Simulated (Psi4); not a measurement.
# UCCSD/cc-pVTZ run of CaCl (SMILES [Cl][Ca])

Aim: the energy change on altering one bond length of CaCl at UCCSD/cc-pVTZ, from 2 runs. 

Program for the calculation: Psi4 1.11.

4 further runs of the same task are left out: 3 that didn't finish, 1 set aside as unsound or not needed.

### Step 1. The structure to begin with

CaCl has 2 atoms, charge 0, and is taken as a doublet. SMILES: `[Cl][Ca]`. The coordinates come from a PBE0-D4/def2-TZVP relaxation.

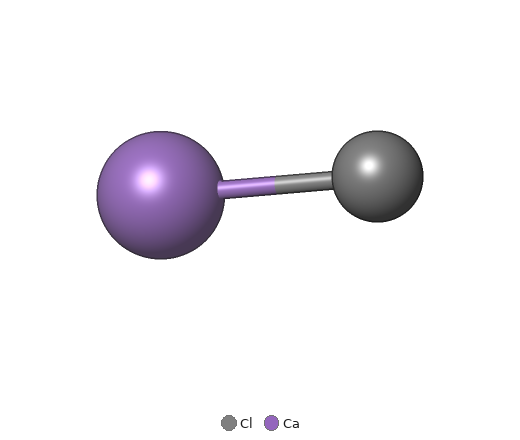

Viewed from a chosen angle; chlorine grey, calcium purple.

### Step 2. A single-point energy at UCCSD/cc-pVTZ

File cacl.json:

```json
{
  "schema_name": "qcschema_input",
  "schema_version": 1,
  "molecule": {
    "schema_name": "qcschema_molecule",
    "schema_version": 2,
    "symbols": ["Cl", "Ca"],
    "geometry": [0.0, 0.0, -0.06190743, 0.0, 0.0, 4.52993808],
    "molecular_charge": 0,
    "molecular_multiplicity": 2,
    "fix_symmetry": "c1"
  },
  "driver": "energy",
  "model": {
    "method": "ccsd",
    "basis": "cc-pVTZ"
  },
  "keywords": {
    "reference": "uhf",
    "puream": true,
    "e_convergence": 1e-09,
    "d_convergence": 1e-08,
    "scf_type": "pk",
    "num_frozen_docc": 10,
    "maxiter": 100
  }
}
```

The run is started by

```bash
$ psi4 --qcschema cacl.json -n 1 --memory 2200MB
```

stdout:

```text
[...]
  Running in c1 symmetry.
[...]
  Nuclear repulsion =   74.044302940845228
[...]
  Multiplicity = 2
[...]
  Nalpha       = 19
  Nbeta        = 18
[...]
    Number of basis functions: 77
[...]
   @UHF iter   1: -1136.32312004804180   -5.76850e-01   3.56821e-03 ADIIS/DIIS
[...]
   @UHF iter  13: -1136.37804851703868   -2.72848e-12   4.63637e-09 DIIS
[...]
   @S^2 Observed:                7.503929045E-01
[...]
    Orbital Energies [Eh]
    ---------------------
    Alpha Occupied:
       1A   -149.362630     2A   -104.758992     3A    -16.821172
       4A    -13.628369     5A    -13.628166     6A    -13.628166
       7A    -10.485863     8A     -7.952183     9A     -7.951512
      10A     -7.951512    11A     -2.250204    12A     -1.352792
      13A     -1.349013    14A     -1.349013    15A     -1.002912
      16A     -0.440108    17A     -0.413382    18A     -0.413382
      19A     -0.218827
    Alpha Virtual:
      20A      0.009298    21A      0.009298    22A      0.034622
      23A      0.079148    24A      0.079148    25A      0.079209
[...]
  @UHF Final Energy: -1136.37804851703868
   => Energetics <=
    Nuclear Repulsion Energy =             74.0443029408452276
    One-Electron Energy =               -1711.1807858031552314
    Two-Electron Energy =                 500.7584343452713256
    Total Energy =                      -1136.3780485170386783
  UHF NO Occupations:
  HONO-2 :   17  A 1.9999549
  HONO-1 :   18  A 1.9999361
[...]
 Multipole Moments:
 ------------------------------------------------------------------------------------
     Multipole            Electronic (a.u.)      Nuclear  (a.u.)        Total (a.u.)
 ------------------------------------------------------------------------------------
 L = 1.  Multiply by 2.5417464519 to convert [e a0] to [Debye]
 Dipole X            :          0.0000000            0.0000000            0.0000000
 Dipole Y            :          0.0000000            0.0000000            0.0000000
 Dipole Z            :          0.1942057            1.2264096            1.4206154
 Magnitude           :                                                    1.4206154
[...]
      * MP2 total energy                      = -1136.741122856648644
[...]
      * CCSD total energy                     = -1136.770411378562358
[...]
```

The result, in JSON:

```text
{
 "driver": "energy",
 "model": {
  "method": "ccsd",
  "basis": "cc-pVTZ"
 },
 "success": true,
 "return_result": -1136.7704113785624,
 "properties": {
  "calcinfo_nbasis": 77,
  "calcinfo_nmo": 77,
  "calcinfo_nalpha": 19,
  "calcinfo_nbeta": 18,
  "calcinfo_natom": 2,
  "nuclear_repulsion_energy": 74.04430294084523,
  "return_energy": -1136.7704113785624,
  "scf_one_electron_energy": -1711.1807858031552,
  "scf_two_electron_energy": 500.7584343452713,
  "scf_dipole_moment": [8.813425003697894e-15, 1.9755012173437612e-14, 1.4206153650524824],
  "scf_total_energy": -1136.3780485170387,
  "scf_iterations": 13,
  "mp2_same_spin_correlation_energy": -0.10126552783536044,
  "mp2_opposite_spin_correlation_energy": -0.26180881177393855,
  "mp2_singles_energy": -1.8750655888985243e-27,
  "mp2_doubles_energy": -0.363074339609299,
  "mp2_correlation_energy": -0.363074339609299,
  "mp2_total_energy": -1136.7411228566486,
  "ccsd_same_spin_correlation_energy": -0.0986506752355123,
  "ccsd_opposite_spin_correlation_energy": -0.2937121862874944,
  "ccsd_singles_energy": -5.528973619827651e-16,
  "ccsd_doubles_energy": -0.3923628615230067,
  "ccsd_correlation_energy": -0.39236286152300726,
  "ccsd_total_energy": -1136.7704113785624,
  "ccsd_iterations": 17
 }
}
```

Run time: 4.3 min. Hardware: 1 thread of Intel Xeon at 2.50GHz (Skylake/Cascade Lake), shared host; peak memory 1.1 GiB.

### Step 3. The distorted shape

File cacl.in:

```
memory 2200 MB

molecule mol {
  0 2
  Cl     0.000000     0.000000    -1.247660
  Ca     0.000000     0.000000     2.397140
  symmetry c1
  no_reorient
  no_com
}

set reference uhf
set puream true
set e_convergence 1e-09
set d_convergence 1e-08
set scf_type pk
set num_frozen_docc 10
set maxiter 100

energy('ccsd/cc-pVTZ')
print_variables()
```

The run is started by

```bash
$ psi4 -n 1 cacl.in cacl.out
```

cacl.out:

```text
[...]
  Running in c1 symmetry.
[...]
  Nuclear repulsion =   49.363545771455229
[...]
  Multiplicity = 2
[...]
  Nalpha       = 19
  Nbeta        = 18
[...]
    Number of basis functions: 77
[...]
   @UHF iter   1: -1136.23957268514323   -6.54996e-01   3.73438e-03 ADIIS/DIIS
[...]
   @UHF iter  15: -1136.31339751942073   -4.32010e-12   3.54327e-09 DIIS
[...]
   @S^2 Observed:                7.506697249E-01
[...]
    Orbital Energies [Eh]
    ---------------------
    Alpha Occupied:
       1A   -149.452550     2A   -104.684498     3A    -16.910552
       4A    -13.717112     5A    -13.717112     6A    -13.717101
       7A    -10.408695     8A     -7.875366     9A     -7.874368
      10A     -7.874368    11A     -2.332007    12A     -1.427686
      13A     -1.427686    14A     -1.424645    15A     -0.912911
      16A     -0.339065    17A     -0.326292    18A     -0.326292
      19A     -0.267845
    Alpha Virtual:
      20A     -0.018396    21A     -0.018396    22A      0.005852
      23A      0.044823    24A      0.044823    25A      0.054294
[...]
  @UHF Final Energy: -1136.31339751942073
   => Energetics <=
    Nuclear Repulsion Energy =             49.3635457714552288
    One-Electron Energy =               -1661.6381155957255942
    Two-Electron Energy =                 475.9611723048497538
    Total Energy =                      -1136.3133975194207324
  UHF NO Occupations:
  HONO-2 :   17  A 1.9999616
  HONO-1 :   18  A 1.9997747
[...]
 Multipole Moments:
 ------------------------------------------------------------------------------------
     Multipole            Electronic (a.u.)      Nuclear  (a.u.)        Total (a.u.)
 ------------------------------------------------------------------------------------
 L = 1.  Multiply by 2.5417464519 to convert [e a0] to [Debye]
 Dipole X            :         -0.0000000            0.0000000           -0.0000000
 Dipole Y            :          0.0000000            0.0000000            0.0000000
 Dipole Z            :        -46.1250763           50.5172548            4.3921785
 Magnitude           :                                                    4.3921785
[...]
      * MP2 total energy                      = -1136.670742522118189
[...]
      * CCSD total energy                     = -1136.701370148549358
[...]
```

Run time: 4.1 min. Hardware: 1 thread of Intel Xeon at 2.50GHz (Skylake/Cascade Lake), shared host; peak memory 1.1 GiB.

### Step 4. Summary of results

Level: UCCSD/cc-pVTZ, 10 core orbitals frozen.

| quantity | value |
| --- | --- |
| first shape: total energy | -1136.77041 Eh |
| first shape: HOMO energy (Hartree–Fock orbitals) (highest over α and β) | -5.95 eV |
| first shape: LUMO energy (Hartree–Fock orbitals) (lowest over α and β) | -0.05 eV |
| first shape: correlation energy (10 core orbitals frozen) | -392.4 mEh |
| first shape: ⟨S²⟩ of the reference determinant | 0.750 |
| first shape: T1 diagnostic | 0.021 |
| distorted shape: total energy | -1136.70137 Eh |
| distorted shape: HOMO energy (Hartree–Fock orbitals) (highest over α and β) | -7.29 eV |
| distorted shape: LUMO energy (Hartree–Fock orbitals) (lowest over α and β) | -1.07 eV |
| distorted shape: correlation energy (10 core orbitals frozen) | -388.0 mEh |
| distorted shape: ⟨S²⟩ of the reference determinant | 0.751 |
| distorted shape: T1 diagnostic | 0.022 |
| energy change with the Cl1–Ca2 bond stretched from 2.430 to 3.645 Å | 1.879 eV |

In words: With the Cl1–Ca2 bond stretched from 2.430 to 3.645 Å the energy rises by 1.88 eV (181 kJ/mol). The first shape isn't relaxed at this level, so the change isn't measured from a minimum.
